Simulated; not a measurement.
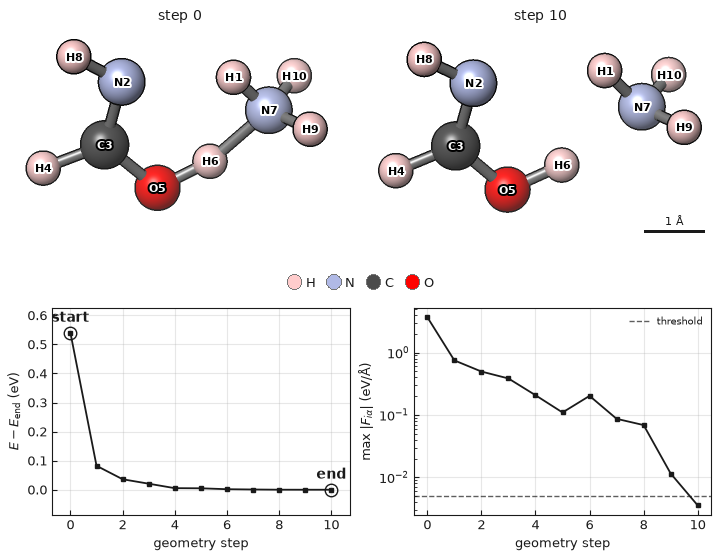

First and last geometry of a relaxation of CH6N2O (started from a transition state, displaced along its imaginary mode), with the history of the run. A ball-and-stick model, seen at a tilt.

Theory: RKS PBE0-D4/def2-TZVP. Settings: force threshold 0.005 eV/Å; at most 200 steps.

Question: Read the history and describe the run.

Answer: It converged. Over 10 geometry steps the energy falls by 0.540 eV. The largest force component goes from 3.7 to 0.0035 eV/Å. The largest moves after the best rigid fit, 0.24 Å, are those of H9 and H10. By element the largest moves are H 0.24 Å, N 0.23 Å, O 0.17 Å, C 0.15 Å. Among the contacts that change: H6–N7 1.366 → 1.714 Å, H1–N7 0.946 → 1.020 Å, C3–H4 1.107 → 1.095 Å, O5–H6 0.999 → 1.008 Å. Among the angles between lasting bonds that change: H4–C3–O5 114.3° → 111.3°, N2–C3–H4 122.2° → 124.7°, C3–N2–H8 112.8° → 110.4°. The run took about 50 core-seconds on a shared host.
